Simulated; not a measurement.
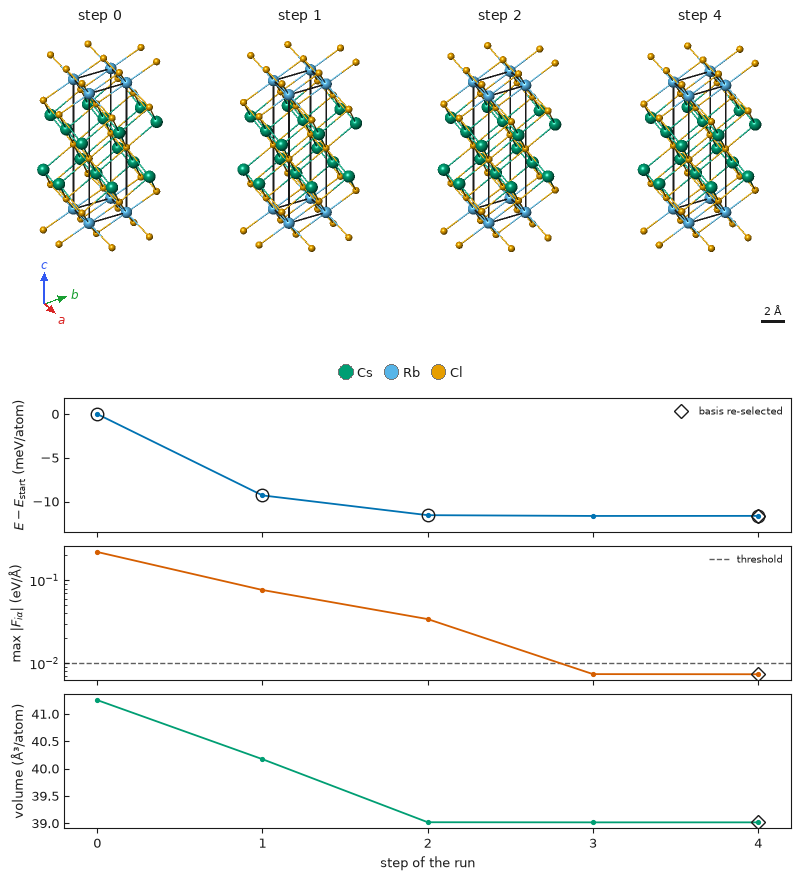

Frames of a relaxation of a crystal of Cs2RbCl3 (built on the K2NaCl3-164 type type), marked on the history of the run. The picture is a ball-and-stick view of the cell of the calculation, seen slightly off an axis.

All numbers below come from DFT, PBEsol, plane waves, PAW. (plane-wave cutoff 420 eV; k-point mesh 6 × 6 × 2; occupations fermi dirac; smearing width 0.03 eV; no spin polarisation; cell and atoms relaxed; force threshold 0.01 eV/Å; at most 120 steps)

Describe the path.

The largest moves relative to the cell, 0.14 Å, are those of Cl atoms. Largest moves by element: Cl 0.14 Å, Cs 0.08 Å. Rb stays in place. The drawn cell changes as follows: a = b 4.871 → 4.787 Å (−1.7 %), c 12.047 → 11.795 Å (−2.1 %); the volume changes by −5.4 %. Some distances before and after: Cl–Cs 3.544 → 3.432 Å, Cl–Rb 3.298 → 3.312 Å. Bond angles that change, for instance: Cs–Cl–Rb 174.2° → 177.0°, Cl–Rb–Cl 84.8° → 87.4°, Cl–Rb–Cl 95.2° → 92.6°. The space group stays P-3m1 (No. 164). After 3 accepted moves (4 points after the start) the energy has fallen by 11.6 meV per atom. Largest force component: 0.22 eV/Å at the start, 0.0074 eV/Å at the end. Pressure: −0.78 GPa at the start and −0.03 GPa at the end. At 1 point the geometry stayed and the basis and grid were re-selected for the new cell (energy shift of less than 0.05 meV per atom at most each time). The run took 10 s on 2 threads of AMD EPYC 7R13 Processor (Zen 3), on a shared host, peak memory 0.69 GiB. Energy changes below include the shifts from bases selected anew. From step 0 to 1: Cl atoms move most (0.09 Å), volume −2.6 %, energy −9.3 meV per atom. From step 1 to 2: Cl atoms move most (0.06 Å), volume −2.9 %, energy −2.3 meV per atom. From step 2 to 4: energy −0.1 meV per atom.
